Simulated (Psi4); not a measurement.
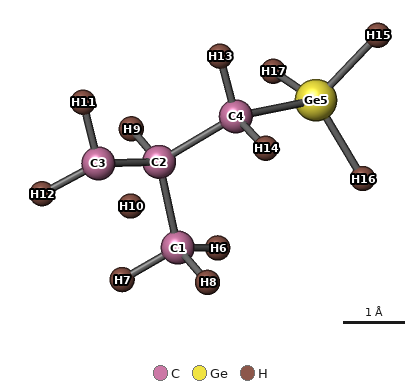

The input geometry (ball-and-stick view, seen at a tilt; atoms are numbered from 1 in the order of the input). Sticks mark near contacts. Bond lengths as drawn: C–C 1.52 to 1.53 Å, C–Ge 1.96 Å, C–H 1.09 to 1.10 Å and Ge–H 1.54 Å.

## Run report: C$_{4}$H$_{12}$Ge, single-point calculation (part 1 of 2)

- system: C$_{4}$H$_{12}$Ge
- method: PBE/def2-SVP, UKS, dispersion D3(BJ) (Psi4 1.11)

Input file (calc.py)
```python
import psi4

psi4.set_memory(1600000000)
psi4.set_num_threads(1)
psi4.core.set_output_file('psi4.out', False)

geom = psi4.geometry("""
0 1
C     -0.901537     0.288741     1.237176
C      0.504243     0.149391     0.671036
C      1.189163    -1.087419     1.237626
C      0.503713     0.107011    -0.855894
Ge    -0.194077     1.713861    -1.740394
H     -1.388917     1.209011     0.905306
H     -0.885397     0.298401     2.329716
H     -1.529477    -0.550449     0.920606
H      1.083443     1.027591     0.985346
H      0.479460    -2.264940     0.870230
H      2.210913    -1.183979     0.861926
H      1.232993    -1.052179     2.329546
H      1.523093    -0.038929    -1.226524
H     -0.079587    -0.751729    -1.207054
H      0.204653     1.708941    -3.227814
H     -1.729127     1.800581    -1.657934
H      0.396663     2.973471    -1.076494
units angstrom
symmetry c1
""")

options = {'reference': 'uks', 'guess_mix': True}
psi4.set_options(options)

psi4.set_options({'reference': 'uhf', 'stability_analysis': 'follow', 'max_attempts': 5})
psi4.energy('scf/def2-SVP')
psi4.set_options({'reference': 'uks', 'stability_analysis': 'none', 'guess': 'read', 'guess_mix': False})

e_tot = psi4.energy('pbe-d3bj/def2-SVP')
print(f'total energy {e_tot:.8f} hartree = {e_tot * 27.211386:.5f} eV')
```

Run on 1 thread of Intel Xeon (Granite Rapids), 64 GiB of memory available, shared host.

Launched with:
```bash
python calc.py
```

Output
```
=> Loading Basis Set <=

    Name: DEF2-SVP
    Role: ORBITAL
    Keyword: BASIS

         ---------------------------------------------------------
                                   SCF
                              UHF Reference
                        1 Threads,   1525 MiB Core
         ---------------------------------------------------------

  ==> Geometry <==

    Molecular point group: c1
    Full point group: C1

    Geometry (in Angstrom), charge = 0, multiplicity = 1:

       Center              X                  Y                   Z               Mass
    ------------   -----------------  -----------------  -----------------  -----------------
         C           -0.921916651302    -0.631931173690     1.986043052581    12.000000000000
         C            0.483863348698    -0.771281173690     1.419903052581    12.000000000000
         C            1.168783348698    -2.008091173690     1.986493052581    12.000000000000
         C            0.483333348698    -0.813661173690    -0.107026947419    12.000000000000
         GE          -0.214456651302     0.793188826310    -0.991526947419    73.921177761000
         H           -1.409296651302     0.288338826310     1.654173052581     1.007825032230
         H           -0.905776651302    -0.622271173690     3.078583052581     1.007825032230
         H           -1.549856651302    -1.471121173690     1.669473052581     1.007825032230
         H            1.063063348698     0.106918826310     1.734213052581     1.007825032230
         H            0.459080348698    -3.185612173690     1.619097052581     1.007825032230
         H            2.190533348698    -2.104651173690     1.610793052581     1.007825032230
         H            1.212613348698    -1.972851173690     3.078413052581     1.007825032230
         H            1.502713348698    -0.959601173690    -0.477656947419     1.007825032230
         H           -0.099966651302    -1.672401173690    -0.458186947419     1.007825032230
         H            0.184273348698     0.788268826310    -2.478946947419     1.007825032230
         H           -1.749506651302     0.879908826310    -0.909066947419     1.007825032230
         H            0.376283348698     2.052798826310    -0.327626947419     1.007825032230

  Running in c1 symmetry.

  Rotational constants: A =      0.23177  B =      0.04518  C =      0.04036 [cm^-1]
  Rotational constants: A =   6948.38638  B =   1354.56185  C =   1210.00181 [MHz]
  Nuclear repulsion =  356.417300403645868

  Charge       = 0
  Multiplicity = 1
  Electrons    = 68
  Nalpha       = 34
  Nbeta        = 34

  ==> Algorithm <==

  SCF Algorithm Type is DF.
  DIIS enabled.
  MOM disabled.
  Fractional occupation disabled.
  Guess Type is SAD.
  Energy threshold   = 1.00e-06
  Density threshold  = 1.00e-06
  Integral threshold = 1.00e-12

  ==> Primary Basis <==

  Basis Set: DEF2-SVP
    Blend: DEF2-SVP
    Number of shells: 72
    Number of basis functions: 148
    Number of Cartesian functions: 155
    Spherical Harmonics?: true
    Max angular momentum: 2

   => Loading Basis Set <=

    Name: (DEF2-SVP AUX)
    Role: JKFIT
    Keyword: DF_BASIS_SCF

  ==> Integral Setup <==

  DFHelper Memory: AOs need 0.131 GiB; user supplied 1.118 GiB.
  SCF_SUBTYPE=INCORE selected. In-core MEM_DF algorithm will be used.
  Using in-core AOs.

  ==> MemDFJK: Density-Fitted J/K Matrices <==

    J tasked:                   Yes
    K tasked:                   Yes
    wK tasked:                   No
    Memory [MiB]:              1144
    Algorithm:                 Core
    Schwarz Cutoff:           1E-12
    Mask sparsity (%):       5.4967
    Fitting Condition:        1E-10

   => Auxiliary Basis Set <=

  Basis Set: (DEF2-SVP AUX)
    Blend: DEF2-UNIVERSAL-JKFIT
    Number of shells: 232
    Number of basis functions: 782
    Number of Cartesian functions: 967
    Spherical Harmonics?: true
    Max angular momentum: 5

  Minimum eigenvalue in the overlap matrix is 1.8617911463E-03.
  Reciprocal condition number of the overlap matrix is 2.7120377789E-04.
    Using symmetric orthogonalization.

  ==> Pre-Iterations <==

  SCF Guess: Superposition of Atomic Densities via on-the-fly atomic UHF (no occupation information).

   -------------------------
    Irrep   Nso     Nmo
   -------------------------
     A        148     148
   -------------------------
    Total     148     148
   -------------------------

  ==> Iterations <==

                           Total Energy        Delta E     RMS |[F,P]|

   @DF-UHF iter SAD: -2229.02753612989682   -2.22903e+03   0.00000e+00
  Mixing beta HOMO/LUMO orbitals (34,35)
   @DF-UHF iter   1: -2232.15361287898031   -3.12608e+00   1.45595e-02 DIIS/ADIIS
   @DF-UHF iter   2: -2232.27419567081461   -1.20583e-01   1.31353e-02 DIIS/ADIIS
   @DF-UHF iter   3: -2233.04416505310019   -7.69969e-01   7.88674e-03 DIIS/ADIIS
   @DF-UHF iter   4: -2233.39182559107076   -3.47661e-01   6.00838e-04 DIIS/ADIIS
   @DF-UHF iter   5: -2233.40268870803038   -1.08631e-02   1.95252e-04 DIIS/ADIIS
   @DF-UHF iter   6: -2233.40383491044349   -1.14620e-03   7.78980e-05 DIIS
   @DF-UHF iter   7: -2233.40408549966151   -2.50589e-04   3.12843e-05 DIIS
   @DF-UHF iter   8: -2233.40412003767233   -3.45380e-05   1.39573e-05 DIIS
   @DF-UHF iter   9: -2233.40412651319411   -6.47552e-06   5.61364e-06 DIIS
   @DF-UHF iter  10: -2233.40412783092052   -1.31773e-06   2.46368e-06 DIIS
   @DF-UHF iter  11: -2233.40412813264265   -3.01722e-07   9.72978e-07 DIIS
  Energy and wave function converged.

    Wavefunction stable under totally symmetric rotations.
    Lowest totally symmetric eigenvalue: 0.113057
    Lowest UHF->UHF stability eigenvalues:
       A 0.113057

    Stability analysis over.

  ==> Post-Iterations <==

   @Spin Contamination Metric:   1.561925984E-07
   @S^2 Expected:                0.000000000E+00
   @S^2 Observed:                1.561925984E-07
   @S   Expected:                0.000000000E+00
   @S   Observed:                0.000000000E+00

    Orbital Energies [Eh]
    ---------------------

    Alpha Occupied:

       1A   -405.185243     2A    -52.112593     3A    -46.213804
       4A    -46.213791     5A    -46.213487     6A    -11.253844
       7A    -11.237693     8A    -11.222541     9A    -11.221511
      10A     -7.169286    11A     -5.147491    12A     -5.147428
      13A     -5.146772    14A     -1.621662    15A     -1.621514
      16A     -1.620652    17A     -1.617551    18A     -1.617319
      19A     -1.080632    20A     -0.924440    21A     -0.910501
      22A     -0.764205    23A     -0.705943    24A     -0.631826
      25A     -0.604408    26A     -0.581013    27A     -0.539349
      28A     -0.505942    29A     -0.501036    30A     -0.485020
      31A     -0.453998    32A     -0.450635    33A     -0.443525
      34A     -0.414128

    Alpha Virtual:

      35A      0.153976    36A      0.176427    37A      0.187252
      38A      0.194068    39A      0.212224    40A      0.222540
      41A      0.233380    42A      0.237537    43A      0.256583
      44A      0.267771    45A      0.277867    46A      0.297457
      47A      0.312486    48A      0.373398    49A      0.385508
      50A      0.394323    51A      0.416775    52A      0.459495
      53A      0.481742    54A      0.519889    55A      0.526890
      56A      0.574600    57A      0.593061    58A      0.613249
      59A      0.649632    60A      0.662141    61A      0.670018
      62A      0.703855    63A      0.719617    64A      0.771333
      65A      0.794453    66A      0.811648    67A      0.836227
      68A      0.861471    69A      0.872342    70A      0.891609
      71A      0.909549    72A      0.918531    73A      0.931497
      74A      0.939470    75A      0.941776    76A      0.955354
      77A      0.959668    78A      0.968749    79A      1.022688
      80A      1.039402    81A      1.060125    82A      1.111115
      83A      1.134458    84A      1.175544    85A      1.292768
      86A      1.323276    87A      1.333168    88A      1.425626
      89A      1.443623    90A      1.555852    91A      1.579346
      92A      1.640889    93A      1.644656    94A      1.754431
      95A      1.785780    96A      1.797515    97A      1.801492
      98A      1.830520    99A      1.849091   100A      1.875990
     101A      1.923613   102A      1.947185   103A      1.988317
     104A      2.005509   105A      2.035773   106A      2.061041
     107A      2.086978   108A      2.091340   109A      2.106720
     110A      2.111473   111A      2.131598   112A      2.154399
     113A      2.163957   114A      2.183611   115A      2.191659
     116A      2.212430   117A      2.246944   118A      2.252442
     119A      2.280578   120A      2.293911   121A      2.315044
     122A      2.373611   123A      2.413556   124A      2.508088
     125A      2.557864   126A      2.595887   127A      2.636798
     128A      2.681337   129A      2.714789   130A      2.753095
     131A      2.780443   132A      2.904028   133A      2.926525
     134A      2.931106   135A      2.940762   136A      2.970697
     137A      3.002792   138A      3.100341   139A      3.120086
     140A      3.122473   141A      3.132083   142A      3.220781
     143A      3.227979   144A      3.288010   145A      3.313591
     146A      3.376033   147A      3.432557   148A      3.449957

    Beta Occupied:

       1A   -405.185244     2A    -52.112593     3A    -46.213804
       4A    -46.213791     5A    -46.213488     6A    -11.253829
       7A    -11.237697     8A    -11.222526     9A    -11.221508
      10A     -7.169289    11A     -5.147492    12A     -5.147429
      13A     -5.146775    14A     -1.621661    15A     -1.621513
      16A     -1.620650    17A     -1.617551    18A     -1.617319
      19A     -1.080623    20A     -0.924427    21A     -0.910474
      22A     -0.764199    23A     -0.705951    24A     -0.631824
      25A     -0.604406    26A     -0.581007    27A     -0.539344
      28A     -0.505936    29A     -0.501026    30A     -0.485015
      31A     -0.453988    32A     -0.450622    33A     -0.443535
      34A     -0.414101

    Beta Virtual:

      35A      0.153977    36A      0.176429    37A      0.187249
      38A      0.194062    39A      0.212227    40A      0.222540
      41A      0.233387    42A      0.237536    43A      0.256583
      44A      0.267772    45A      0.277868    46A      0.297459
      47A      0.312489    48A      0.373396    49A      0.385509
      50A      0.394325    51A      0.416776    52A      0.459493
      53A      0.481741    54A      0.519878    55A      0.526880
      56A      0.574593    57A      0.593058    58A      0.613234
      59A      0.649627    60A      0.662133    61A      0.670014
      62A      0.703852    63A      0.719605    64A      0.771343
      65A      0.794459    66A      0.811667    67A      0.836232
      68A      0.861482    69A      0.872344    70A      0.891614
      71A      0.909554    72A      0.918537    73A      0.931498
      74A      0.939473    75A      0.941778    76A      0.955358
      77A      0.959672    78A      0.968755    79A      1.022690
      80A      1.039403    81A      1.060130    82A      1.111129
      83A      1.134461    84A      1.175544    85A      1.292766
      86A      1.323277    87A      1.333171    88A      1.425628
      89A      1.443626    90A      1.555854    91A      1.579347
      92A      1.640894    93A      1.644661    94A      1.754409
      95A      1.785778    96A      1.797516    97A      1.801494
      98A      1.830518    99A      1.849091   100A      1.875987
     101A      1.923619   102A      1.947187   103A      1.988320
     104A      2.005497   105A      2.035775   106A      2.061044
     107A      2.086976   108A      2.091336   109A      2.106720
     110A      2.111472   111A      2.131601   112A      2.154403
     113A      2.163960   114A      2.183615   115A      2.191662
     116A      2.212433   117A      2.246948   118A      2.252449
     119A      2.280580   120A      2.293915   121A      2.315048
     122A      2.373612   123A      2.413561   124A      2.508096
     125A      2.557861   126A      2.595898   127A      2.636803
     128A      2.681340   129A      2.714795   130A      2.753106
     131A      2.780448   132A      2.904028   133A      2.926521
     134A      2.931104   135A      2.940762   136A      2.970699
     137A      3.002790   138A      3.100343   139A      3.120085
     140A      3.122471   141A      3.132086   142A      3.220785
     143A      3.227982   144A      3.288014   145A      3.313595
     146A      3.376037   147A      3.432560   148A      3.449961

    Final Occupation by Irrep:
              A
    DOCC [    34 ]
    SOCC [     0 ]
    NA   [    34 ]
    NB   [    34 ]

  @DF-UHF Final Energy: -2233.40412813264265

   => Energetics <=

    Nuclear Repulsion Energy =            356.4173004036458678
    One-Electron Energy =               -3816.4811761588325680
    Two-Electron Energy =                1226.6597476225442733
    Total Energy =                      -2233.4041281326426542

  UHF NO Occupations:
  HONO-2 :   32  A 2.0000000
  HONO-1 :   33  A 2.0000000
  HONO-0 :   34  A 1.9999999
  LUNO+0 :   35  A 0.0000001
  LUNO+1 :   36  A 0.0000000
  LUNO+2 :   37  A 0.0000000
  LUNO+3 :   38  A 0.0000000

Computation Completed

Properties will be evaluated at   0.000000,   0.000000,   0.000000 [a0]

Properties computed using the SCF density matrix

 Multipole Moments:

 ------------------------------------------------------------------------------------
     Multipole            Electronic (a.u.)      Nuclear  (a.u.)        Total (a.u.)
 ------------------------------------------------------------------------------------

 L = 1.  Multiply by 2.5417464519 to convert [e a0] to [Debye]
 Dipole X            :         -3.0351810            3.2048332            0.1696522
 Dipole Y            :         14.7081283          -14.8154922           -0.1073639
 Dipole Z            :        -18.2657483           18.4756096            0.2098613
 Magnitude           :                                                    0.2904318

 ------------------------------------------------------------------------------------

	total time  =          9 seconds =       0.15 minutes

   => Loading Basis Set <=

    Name: DEF2-SVP
    Role: ORBITAL
    Keyword: BASIS

   => PBE-D3(BJ): Empirical Dispersion <=

        s6 =       1.000000
        s8 =       0.787500
        a1 =       0.428900
        a2 =       4.440700
```

Run time: the Psi4 run behind this (17 atoms in its input) took 25 s of wall time on one thread of Intel Xeon 6975P-C (Granite Rapids). The machine was shared, so the time is rough.
